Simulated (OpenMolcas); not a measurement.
Single-point calculation of CH$_{6}$Si (part 1 of 3)

- system: CH$_{6}$Si, SMILES C[SiH3]
- method: CASSCF/ANO-L-VDZP (OpenMolcas 26.06)

The geometry comes from this level: PBE0-D4/def2-TZVP.

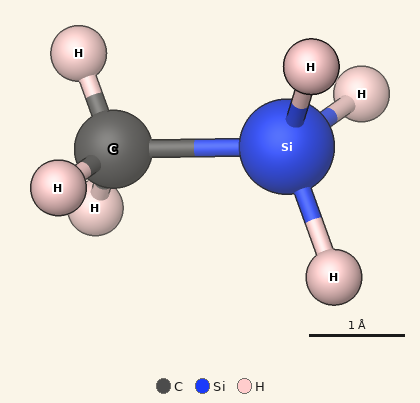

**Figure 1.** The structure as given in the input (ball-and-stick view, seen at a tilt).

### The input
```
>>> EXPORT MOLCAS_PRINT=2
&gateway
xbas
C.ANO-L-MB
Si.ANO-L-MB
H.ANO-L-MB
End of Basis
zmat
C1
Si2 1 1.870687
H3 1 1.092228 2 110.80189
H4 1 1.092235 3 108.10966 2 121.59509
H5 1 1.092237 3 108.10933 4 116.80952
H6 2 1.488108 1 110.7078 3 -59.98094
H7 2 1.488112 6 108.20723 1 121.48456
H8 2 1.488111 6 108.20759 7 117.03026
End of ZMAT
&seward
&rasscf
fileorb = $CurrDir/step1.LocOrb
alter = 3
1 10 12
1 11 13
1 15 17
spin = 1
nactel = 4 0 0
inactive = 11
ras2 = 4
orblisting = Nothing
>>> COPY $Project.RunFile RUNFIL1
>>> COPY $Project.RasOrb INPORB
&gateway
xbas
C.ANO-L-VDZP
Si.ANO-L-VDZP
H.ANO-L-VDZP
End of Basis
zmat
C1
Si2 1 1.870687
H3 1 1.092228 2 110.80189
H4 1 1.092235 3 108.10966 2 121.59509
H5 1 1.092237 3 108.10933 4 116.80952
H6 2 1.488108 1 110.7078 3 -59.98094
H7 2 1.488112 6 108.20723 1 121.48456
H8 2 1.488111 6 108.20759 7 117.03026
End of ZMAT
ricd
&seward
>>> COPY $Project.RunFile RUNFIL2
&expbas
&rasscf
fileorb = $Project.ExpOrb
spin = 1
nactel = 4 0 0
inactive = 11
ras2 = 4
orblisting = Nothing
```

Launched with:
```bash
export MOLCAS_MEM=1860
pymolcas step2.input > step2.log
```

### The program's output
```
--- Start Module: gateway ---

                                              &GATEWAY

                       available to each process: 1.9 GB of memory, 1 thread

++    Symmetry information:
      ---------------------

                    Character Table for C1

                             E
                    a        1  x, y, xy, Rz, z, xz, Ry, yz, Rx, I
--

++    Basis set information:
      ----------------------

      Basis set label: C.ANO-L...2S1P.

      Electronic valence basis set:
      ------------------
      Associated Effective Charge   6.000000 au
      Associated Actual Charge      6.000000 au
      Nuclear Model: Point charge

      Shell  nPrim  nBasis  Cartesian Spherical Contaminant
         s      14       2        X
         p       9       1        X

      Basis set label: SI.ANO-L...3S2P.

      Electronic valence basis set:
      ------------------
      Associated Effective Charge  14.000000 au
      Associated Actual Charge     14.000000 au
      Nuclear Model: Point charge

      Shell  nPrim  nBasis  Cartesian Spherical Contaminant
         s      17       3        X
         p      12       2        X

      Basis set label: H.ANO-L...1S.

      Electronic valence basis set:
      ------------------
      Associated Effective Charge   1.000000 au
      Associated Actual Charge      1.000000 au
      Nuclear Model: Point charge

      Shell  nPrim  nBasis  Cartesian Spherical Contaminant
         s       8       1        X
--

++    Molecular structure info:
      -------------------------

                    ************************************************
                    **** Cartesian Coordinates / bohr, angstrom ****
                    ************************************************

     Center  Label                x              y              z                     x              y              z
        1      C1               0.000000       0.000000       0.000000              0.000000       0.000000       0.000000
        2      SI2              0.000000       0.000000       3.535086              0.000000       0.000000       1.870687
        3      H3               1.929467       0.000000      -0.733009              1.021030       0.000000      -0.387891
        4      H4              -0.964764       1.670989      -0.732956             -0.510531       0.884249      -0.387864
        5      H5              -0.964759      -1.670990      -0.732972             -0.510529      -0.884250      -0.387872
        6      H6               1.315979      -2.277592       4.529457              0.696386      -1.205250       2.396885
        7      H7              -2.630469      -0.000886       4.529408             -1.391984      -0.000469       2.396860
        8      H8               1.314456       2.278494       4.529422              0.695580       1.205727       2.396867

                    ***************************************
                    *    InterNuclear Distances / bohr    *
                    ***************************************

               1 C1            2 SI2           3 H3            4 H4            5 H5            6 H6
    1 C1       0.000000
    2 SI2      3.535086        0.000000
    3 H3       2.064012        4.683959        0.000000
    4 H4       2.064025        4.683926        3.341972        0.000000
    5 H5       2.064029        4.683939        3.341968        3.341979        0.000000
    6 H6       5.237863        2.812117        5.766917        6.963194        5.767398        0.000000
    7 H7       5.237834        2.812124        6.963192        5.767340        5.766843        4.556077
    8 H8       5.237842        2.812122        5.767404        5.766848        6.963191        4.556086

               7 H7            8 H8
    7 H7       0.000000
    8 H8       4.556095        0.000000

                    *******************************************
                    *    InterNuclear Distances / angstrom    *
                    *******************************************

               1 C1            2 SI2           3 H3            4 H4            5 H5            6 H6
    1 C1       0.000000
    2 SI2      1.870687        0.000000
    3 H3       1.092228        2.478645        0.000000
    4 H4       1.092235        2.478627        1.768496        0.000000
    5 H5       1.092237        2.478634        1.768494        1.768499        0.000000
    6 H6       2.771758        1.488108        3.051721        3.684764        3.051976        0.000000
    7 H7       2.771742        1.488112        3.684763        3.051945        3.051682        2.410972
    8 H8       2.771747        1.488111        3.051979        3.051684        3.684762        2.410977

               7 H7            8 H8
    7 H7       0.000000
    8 H8       2.410981        0.000000

                    **************************************
                    *    Valence Bond Angles / degree    *
                    **************************************
                          Atom centers                 Phi
                      3 H3       1 C1       4 H4       108.11
                      3 H3       1 C1       5 H5       108.11
                      4 H4       1 C1       5 H5       108.11
                      6 H6       2 SI2      7 H7       108.21
                      6 H6       2 SI2      8 H8       108.21
                      7 H7       2 SI2      8 H8       108.21
--

            Nuclear Potential Energy             62.84866565 au

--- Stop Module: gateway /rc=_RC_ALL_IS_WELL_ ---

--- Start Module: seward ---

                                              &SEWARD

                       available to each process: 1.9 GB of memory, 1 thread

               SEWARD will generate:
                  Multipole Moment integrals up to order  2
                  Kinetic Energy integrals
                  Nuclear Attraction integrals (point charge)
                  One-Electron Hamiltonian integrals
                  Velocity integrals
                  Orbital angular momentum around ( -0.0000   0.0000   2.3983 )
                  Velocity quadrupole around ( -0.0000   0.0000   2.3983 )
                  Two-Electron Repulsion integrals

                   Integrals are discarded if absolute value <: 1.00E-14
                   Integral cutoff threshold is set to       <: 1.00E-16

            Nuclear Potential Energy             62.84866565 au

      Basis set specifications :
      Symmetry species         a
      Basis functions           20

--- Stop Module: seward /rc=_RC_ALL_IS_WELL_ ---

--- Start Module: rasscf ---

                                              &RASSCF

                       available to each process: 1.9 GB of memory, 1 thread

      Header of the ONEINT file:
      --------------------------

      OrdInt status: non-squared

      Cartesian coordinates in angstrom:
      -----------------------------------------------------
      No.  Label        X            Y            Z
      -----------------------------------------------------
       1   C1         0.00000000   0.00000000   0.00000000
       2   SI2        0.00000000   0.00000000   1.87068700
       3   H3         1.02102998   0.00000000  -0.38789145
       4   H4        -0.51053128   0.88424932  -0.38786370
       5   H5        -0.51052863  -0.88424976  -0.38787182
       6   H6         0.69638604  -1.20524990   2.39688524
       7   H7        -1.39198398  -0.00046868   2.39685968
       8   H8         0.69558011   1.20572688   2.39686696
      -----------------------------------------------------
      Nuclear repulsion energy =   62.84866565

++    Wave function specifications:
      -----------------------------

      Number of closed shell electrons          22
      Number of electrons in active shells       4
      Max number of holes in RAS1 space          0
      Max nr of electrons in RAS3 space          0
      Number of inactive orbitals               11
      Number of active orbitals                  4
      Number of secondary orbitals               5
      Spin quantum number                      0.0
      State symmetry                             1
--

++    Orbital specifications:
      -----------------------

      Symmetry species                           1
                                                 a
      Frozen orbitals                            0
      Inactive orbitals                         11
      Active orbitals                            4
      RAS1 orbitals                              0
      RAS2 orbitals                              4
      RAS3 orbitals                              0
      Secondary orbitals                         5
      Deleted orbitals                           0
      Number of basis functions                 20
--

++    CI expansion specifications:
      ----------------------------

      Number of CSFs                            20
      Number of spin combinations               21
      Number of determinants                    36
      Number of root(s) required                 1
      Root chosen for geometry opt.              1
      CI root used                               1

      highest root included in the CI            1
      max. size of the explicit Hamiltonian     20
--

++    Optimization specifications:
      ----------------------------

      RASSCF algorithm: Conventional
      Maximum number of macro iterations       200
      Maximum number of SX iterations          100
      Threshold for RASSCF energy            1.000E-08
      Threshold for max MO rotation          1.000E-01
      Threshold for max BLB element          1.000E-04
      Level shift parameter                  5.000E-01
      Make Quasi-Newton update
--

      The MO-coefficients are taken from the file:
      step1.LocOrb
      Title:Localised orbitals

      Total molecular charge    0.00

      Molecular orbitals exchanged:
        In symmetry  1 :  10  12
        In symmetry  1 :  11  13
        In symmetry  1 :  15  17

      ************************************************************************************************************************
      *                                            Wave function control section                                             *
      ************************************************************************************************************************

                                         RASSCF iterations: Energy and convergence statistics
                                         ----------------------------------------------------

          iter iter root      energy       change     param      element    value   shift minimum  type update hh:mm:ss
 Nr of preliminary CI iterations:   1
 ###############################################################################
 ###    WARNING: Large orbital rotation.                                     ###
 ###############################################################################
      Molecular orbital  15 of symmetry 1 MO space 2  weight is    0.171288
 ###############################################################################
 ###    WARNING: Large orbital rotation.                                     ###
 ###############################################################################
      Molecular orbital  18 of symmetry 1 MO space 3  weight is    0.324392
        1   1   16    1  -330.10900272    0.00E+00  -8.18E-01*   4  13 1  2.39E-03*  0.00   0.00    SX    NO    0:00:00
        2   1   11    1  -330.11837863   -9.38E-03*  3.88E-01*  15  18 1 -6.70E-03*  0.00   0.00    SX    NO    0:00:00
        3   1    8    1  -330.12615711   -7.78E-03* -8.78E-02   12  18 1 -5.00E-03*  0.00   0.00    SX    NO    0:00:00
        4   1    7    1  -330.12689431   -7.37E-04*  2.88E-02   12  18 1 -1.40E-03*  0.00   0.00    SX    NO    0:00:00
        5   1    7    1  -330.12704807   -1.54E-04*  2.86E-02    9  12 1 -7.26E-04*  0.00   2.10    LS   YES    0:00:00
        6   1    7    1  -330.12710711   -5.90E-05* -1.32E-02   12  19 1 -1.02E-03*  0.00   1.12    QN   YES    0:00:00
        7   1    6    1  -330.12712912   -2.20E-05* -1.50E-02   12  19 1 -5.76E-04*  0.00   2.19    LS   YES    0:00:00
        8   1    6    1  -330.12713832   -9.20E-06* -4.30E-03    8  14 1 -1.50E-04*  0.00   1.05    QN   YES    0:00:00
        9   1    6    1  -330.12714035   -2.04E-06*  3.48E-03   13  16 1  7.10E-05   0.00   1.47    QN   YES    0:00:00
       10   1    6    1  -330.12714107   -7.15E-07*  2.73E-03   12  20 1  4.31E-05   0.00   1.52    QN   YES    0:00:00
       11   1    5    1  -330.12714133   -2.60E-07* -9.40E-04   12  20 1  3.10E-05   0.00   1.34    QN   YES    0:00:00
       12   1    5    1  -330.12714138   -4.96E-08*  1.93E-04   13  16 1 -1.66E-05   0.00   1.29    QN   YES    0:00:00
       13   1    4    1  -330.12714139   -7.95E-09   1.26E-04   13  16 1 -7.00E-06   0.00   1.34    QN   YES    0:00:00
      Convergence after 13 iterations
       14   1    4    1  -330.12714139   -1.64E-09   1.26E-04   12  20 1 -1.75E-06   0.00   1.34    QN   YES    0:00:00

      ************************************************************************************************************************
                                                      Wave function printout:
                       occupation of active orbitals, and spin coupling of open shells (u,d: Spin up or down)
      ************************************************************************************************************************

      Note: transformation to natural orbitals
      has been made, which may change the order of the CSFs.

      printout of CI-coefficients larger than  0.05 for root  1
      energy=    -330.127141
      conf/sym  1111     Coeff  Weight
             1  2200  -0.99065 0.98139
             6  2020   0.05637 0.00318
             8  2002   0.05366 0.00288

      Natural orbitals and occupation numbers for root  1
      sym 1:   1.983110   1.979479   0.019342   0.018070

      ************************************************************************************************************************
      *                                                    Final results                                                     *
      ************************************************************************************************************************

++    Final optimization conditions:
      ------------------------------

      Average CI energy                            -330.12714139
      RASSCF energy for state  1                   -330.12714139
      Super-CI energy                                -0.00000000
      RASSCF energy change                           -0.00000000
      Max change in MO coefficients               1.456E-04
      Max non-diagonal density matrix element     1.258E-04
      Maximum BLB matrix element                 -1.754E-06
      (orbital pair  12,  20 in symmetry   1)
      Norm of electronic gradient            5.235E-06
--

      Final state energy(ies):
      ------------------------

::    RASSCF root number  1 Total energy:   -330.12714139
      Von Neumann Entropy (Root   1) =  0.15293

      Mulliken population analysis for root number:  1
      -----------------------------------------------

++    Molecular charges:
      ------------------

      Mulliken charges per centre
      ---------------------------

                C1      SI2     H3      H4      H5      H6      H7      H8
      Total    6.9739 13.5282  0.7833  0.7833  0.7902  1.0472  1.0472  1.0466

      N-E     -0.9739  0.4718  0.2167  0.2167  0.2098 -0.0472 -0.0472 -0.0466

      Total electronic charge=   26.000000

      Total            charge=   -0.000000
--

      Expectation values of various properties for root number:  1
      -----------------------------------------------------------

++    Molecular properties:
      ---------------------
```

Time and hardware: the OpenMolcas run behind this (8 atoms in its input) needed 6 s of wall time on one thread of Arm Neoverse V1. The host was shared with other jobs.
